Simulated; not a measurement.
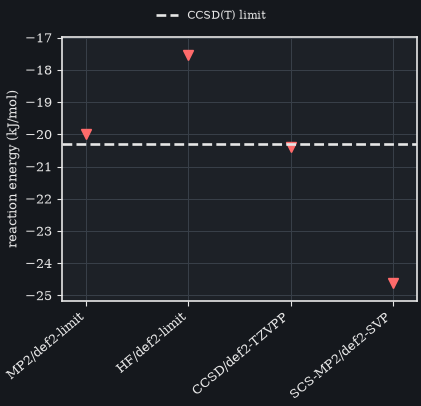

Electronic reaction energy of BSiNH₆O (OBN[SiH3]) + AlBH₂F₂ (F[BH][AlH][F]) → AlBH₃OF (O[BH][AlH][F]) + BSiNH₅F (FBN[SiH3]) (SMILES in brackets) at several levels (functionals in def2-TZVPP unless a basis is named), isolated molecules at PBE0-D4 triple-zeta geometries, minima by their frequencies, no zero-point or thermal terms. The line is frozen-core CCSD(T) at the basis limit (MP2 extrapolated from triple and quadruple zeta, plus CCSD(T) less MP2 in a smaller set). The distance of CCSD/def2-TZVPP and SCS-MP2/def2-SVP to the limit includes basis error.

> Which level comes closest to the line (CCSD(T) limit), and which misses most?

Closest CCSD/def2-TZVPP (−20.4 kJ/mol), against −20.3 kJ/mol; farthest SCS-MP2/def2-SVP (−24.6 kJ/mol).

> Give the values.

```tsv
level	kJ/mol	less CCSD(T) limit
MP2/def2-limit	−20.0	0.3
HF/def2-limit	−17.5	2.8
CCSD/def2-TZVPP	−20.4	−0.1
SCS-MP2/def2-SVP	−24.6	−4.3
CCSD(T) limit	−20.3	0.0
```

Caveats: one conformer of each flexible molecule.
